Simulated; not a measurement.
A series of calculations on Si4NH13

**1. Relaxation**

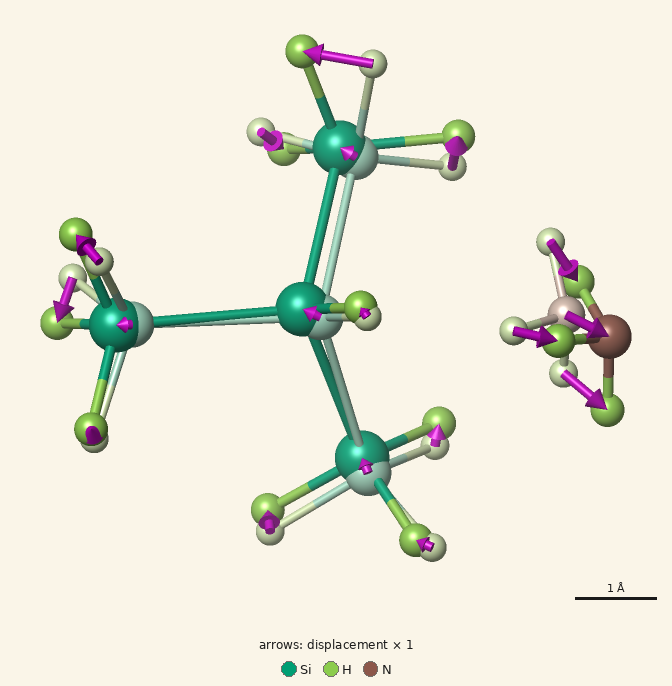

A relaxation of Si₄NH₁₃. The starting structure is drawn faded, the final one solid; purple arrows show the displacements, at their true length. The two geometries are superimposed by the best rigid fit.

The picture is a ball-and-stick view, seen face on.

The run was meant to prepare an end point of a later path (reaction) calculation, from a guessed geometry; whether the relaxed structure still is that end point isn't judged here.

Level of theory: RKS B3LYP-D4/6-31G* in the program. Set-up: no spin polarisation; force threshold 0.03 eV/Å; at most 50 steps.

### Atoms of which element are displaced furthest, and by how much?

Hydrogen: up to 0.89 Å, against 0.61 Å for nitrogen.

### What happened in the run?

The largest move after the best rigid fit is that of an H atom, 0.89 Å. Largest moves by element: H 0.89 Å, N 0.61 Å, Si 0.24 Å. Among the contacts that change: H–Si 1.471 → 1.494 Å, Si–Si 2.367 → 2.348 Å, H–N 1.028 → 1.018 Å. Among the angles between lasting bonds that change: H–Si–Si 113.2° → 108.9°, H–N–H 111.3° → 107.1°, H–Si–Si 104.7° → 108.8°. Among other motions, groups turn about Si–Si by about 30°, Si–Si by about 25°. The energy falls by 30.3 kJ/mol in 15 geometry steps. Largest force component: 0.84 eV/Å at the start, 0.0071 eV/Å at the end. The forces were under the threshold at step 10 (counted from 0), but the run went on from there.

**2. Relaxation**

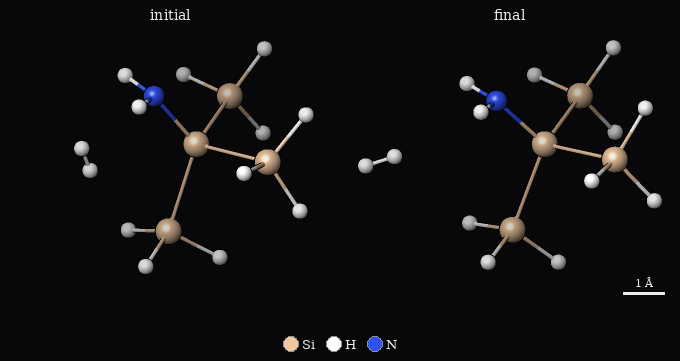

The structure of Si4NH13 before (left) and after (right) a relaxation, at one scale.

The picture is a ball-and-stick view, seen from a free direction.

The run was meant to prepare an end point of a later path (reaction) calculation, from a guessed geometry; whether the relaxed structure still is that end point isn't judged here.

Computed with an electronic-structure code, RKS B3LYP-D4/6-31G*. Set-up: no spin polarisation; force threshold 0.03 eV/Å; at most 50 steps.

**Describe what moved and what it gained.**

The energy falls by 9.82 kcal/mol in 17 accepted moves (20 points after the start). The largest force component goes from 1.4 to 0.019 eV/Å. The line search rejected the trial steps at points 7, 10, 15 of the run, counted from 0. The forces were under the threshold at step 13 (counted from 0), but the run went on from there. The largest move after the best rigid fit is that of an H atom, 1.66 Å. By element the largest moves are H 1.66 Å, Si 0.25 Å, N 0.20 Å. Among the contacts that change: N–Si 1.792 → 1.757 Å, H–H 0.709 → 0.743 Å, Si–Si 2.367 → 2.362 Å. Among the angles between lasting bonds that change: Si–Si–N 125.8° → 116.8°, Si–Si–H 104.8° → 110.3°, Si–Si–N 103.4° → 106.9°. The run took 61 s on 4 threads of Arm Neoverse V2, on a shared host, peak memory 0.32 GiB.

**3. Path**

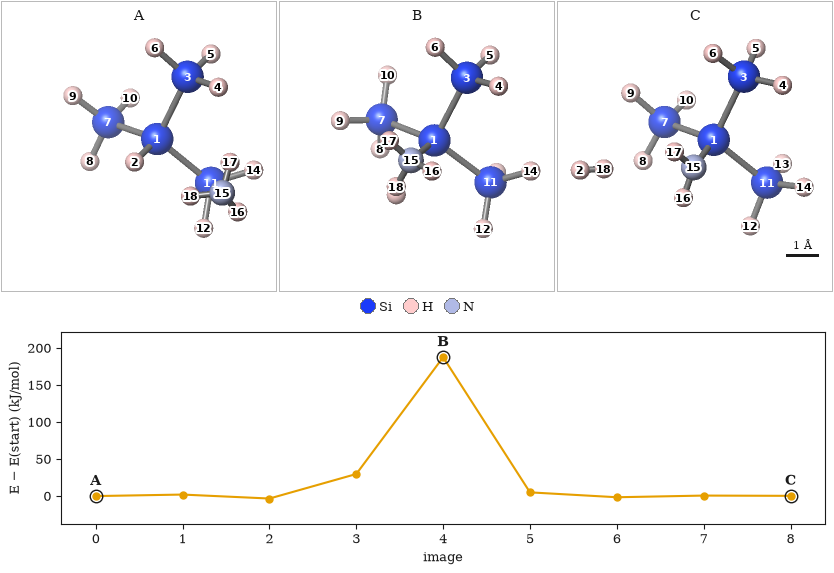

NEB run on Si$_{4}$NH$_{13}$, made up at the start of Si4H10 and NH$_{3}$. Images are numbered from 0 (start) to 8 (end). Frames A to C are images 0, 4, 8. Style: ball-and-stick. Shown from a free direction.

All numbers below come from RKS B3LYP-D4/6-31G*. Settings: 7 movable images; climbing image; force threshold 0.05 eV/Å; iteration limit 60; starting path through a guess of the saddle point.

Describe the mechanism and the energy profile.

Answer. The barrier is about 187.6 kJ/mol in both directions, with image 4 at the top; the ends have nearly the same energy. Image 2 lies below both ends, at −3.3 kJ/mol, which points to an intermediate minimum that so few images don't resolve. The path has more than one stage, and so few images may leave a stage unresolved. Breaking: N15–H18 (1.02 → 1.15 at the top → 2.86 Å), Si1–H2 (1.49 → 2.10 at the top → 4.42 Å). Forming: H2–H18 (2.52 → 1.27 at the top → 0.74 Å), Si1–N15 (3.81 → 1.92 at the top → 1.76 Å). The band converged in 33 iterations. The largest component of the band force went from 21 to 0.045 eV/Å. The climbing image converged on the top of the path. Its vibrational analysis gives 2 imaginary modes over 30i cm⁻¹, so it isn't confirmed as a transition state.

Limits of the set-up: the start holds two separate molecules, 2.5 Å apart at their closest, whose relative position is a soft coordinate.

Cost: 11 min on 4 threads of Arm Neoverse V2 (shared host), peak memory 0.34 GiB.
